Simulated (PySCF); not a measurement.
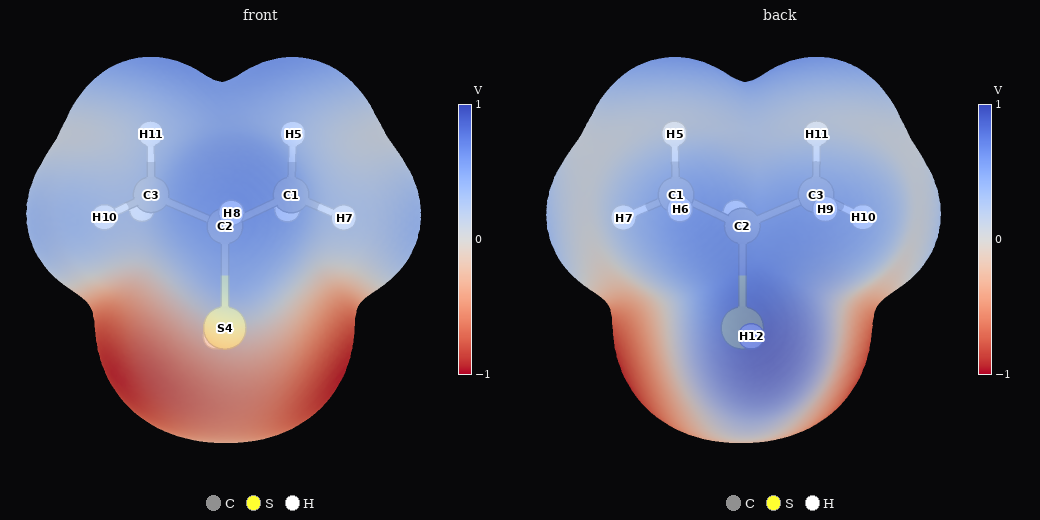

Figure. C3H8S (SMILES CC(C)S). The molecular electrostatic potential painted on the density surface at 0.001 e/bohr³, seen from the front and from behind; red is negative and blue positive.

Geometry: PBE0-D3(BJ)/def2-SVP.

These are results of DFT single point, gas phase, functional wB97X (PySCF), not measurements.

Input file:

```
{"job": {"kind": "sp", "xc": "wB97X", "basis": "def2-TZVP", "d3": "d3bj", "grid": 2}, "charge": 0, "multiplicity": 1}
C      0.619160     1.120687    -0.387039
C      0.136692     0.001393     0.521473
C     -1.200971    -0.574512     0.085694
S      1.405950    -1.304298     0.726394
H     -0.121706     1.936339    -0.425851
H      0.764103     0.752385    -1.415792
H      1.575946     1.533751    -0.038238
H      0.040582     0.391121     1.549394
H     -1.127665    -1.008390    -0.924980
H     -1.536819    -1.366308     0.769806
H     -1.971826     0.213175     0.055228
H      1.416701    -1.697059    -0.567350
```

Launched as:

```sh
OMP_NUM_THREADS=1 python redox_run.py task.json out
```

Question: Which sites attract a positive test charge, and which a negative one?

Answer: A positive charge is drawn to the negative regions and a negative charge to the positive ones. The most negative region (about −0.9 V) lies over S4, the most positive (about +0.8 V) over H12.

Run time: the PySCF run behind this (12 atoms in its input) took 6.7 s of wall time on one thread of AMD EPYC 9R45, with a peak memory of 0.66 GiB. The host was shared with other jobs, which can slow a run.
